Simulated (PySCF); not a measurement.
## Electronic structure of C₅H₁₀OS in real space

Input file:

```
{"job": {"kind": "nmr", "xc": "PBE0", "basis": "pcSseg-1", "pop": false}, "charge": 0, "multiplicity": 1}
C      3.357410     0.147780     0.271098
C      2.088320     0.298956     0.628797
S      0.726840    -0.155106    -0.358220
O      0.913614    -0.761436    -1.709039
C     -1.034879     0.108097     0.255480
C     -1.717522     1.056454    -0.701627
C     -1.698987    -1.245849     0.340839
H      3.617514    -0.277714    -0.680084
H      4.151918     0.449063     0.928114
H      1.727556     0.711462     1.552707
H     -0.863490     0.552786     1.234696
H     -1.688297     0.641960    -1.707139
H     -2.757777     1.195359    -0.412022
H     -1.222660     2.024432    -0.711128
H     -1.670195    -1.727307    -0.634386
H     -1.190627    -1.885183     1.058322
H     -2.738739    -1.133753     0.643593
```

Command:

```sh
OMP_NUM_THREADS=1 python ens_run.py task.json out
```

Geometry: GFN2-xTB.

Computed with PBE0/pcSseg-1, SCF density, gas phase, non-relativistic in PySCF 2.14.0.

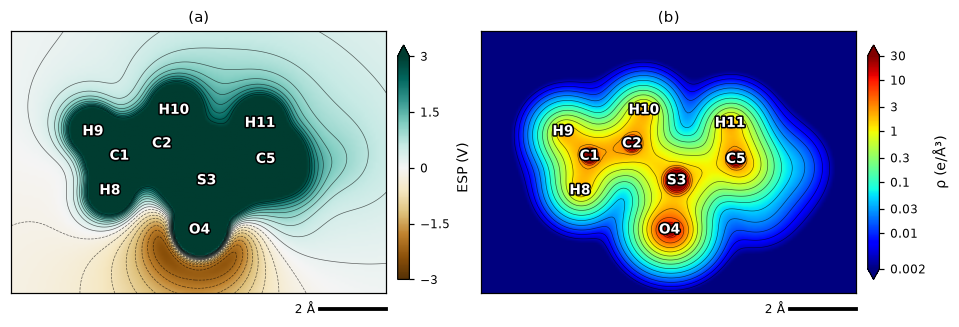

Figure 1. (a) electrostatic potential; (b) total electron density on the plane of atoms S3, C2 and H10.

Describe what can be read from this map.

Answer.
- The plane passes through C, S, O and H nuclei.
- C–C (1.33 Å): ρ at the midpoint is about 2.3 e/Å³.
- S–O (1.49 Å): ρ is about 2 e/Å³ halfway.
- C–S (1.74 Å): the density is about 1.4 e/Å³ at the midpoint.
- C–H (1.07 Å): ρ is about 2.1 e/Å³ halfway.
- C–S (1.88 Å): the density is about 1.1 e/Å³ at the midpoint.
- In this plane, outside the dense part of the molecule, the potential is most negative (−2.4 V) near O4.

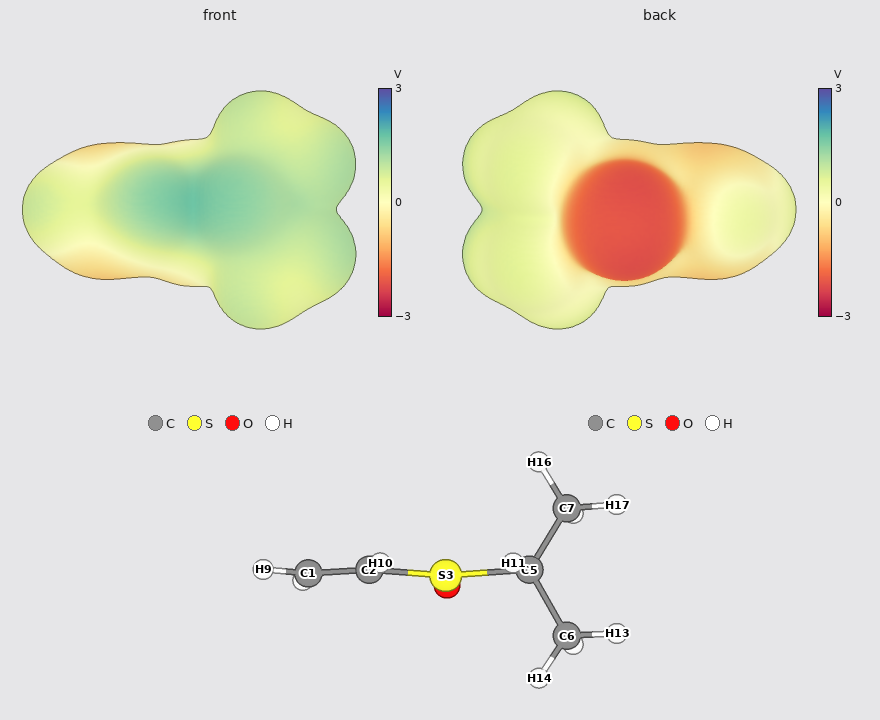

Figure 2. The molecular electrostatic potential painted on the density surface at 0.002 e/bohr³, seen from the front and from behind; the colour scale runs from red (negative) to blue (positive). The bare structure is drawn below in the same view.

Where is the surface potential most negative and most positive?

Answer. The most negative region (about −2.2 V) lies over O4, the most positive (about +1.7 V) over H10 and H11. O4 is a likely acceptor of a hydrogen bond.

How polar is the molecule by this calculation?

Answer. Its dipole moment is 4.69 D.

The PBE0/pcSseg-1 NMR shielding run behind this (17 atoms in its input) took 23 s on one thread of Arm Neoverse V2, with a peak memory of 0.79 GiB. The host was shared with other jobs, which can slow a run.
